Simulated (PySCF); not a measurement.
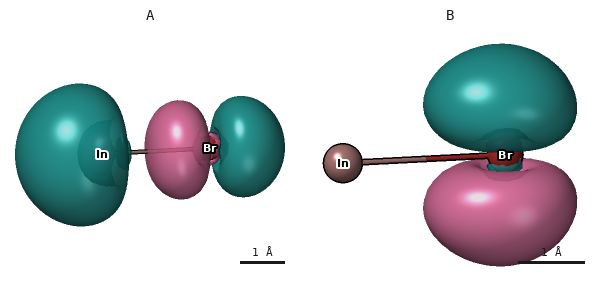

Figure. InBr. Two frontier orbitals, each drawn at the value that holds 80 % of its norm (teal and pink are the two phases), in no order; of a degenerate pair one member is drawn.

Level of theory: PySCF, PBE0/x2c-TZVPPall, spin-free X2C-1e, Gaussian nucleus, at a bond length of 2.568 Å.

Label each orbital by symmetry, say whether it is occupied, and order them by energy.

Answer. Orbital B: π, occupied, −7.74 eV; mainly on Br (95 %).
Orbital A: σ, occupied, −7.07 eV; shared between the atoms (In 55 %, Br 45 %).
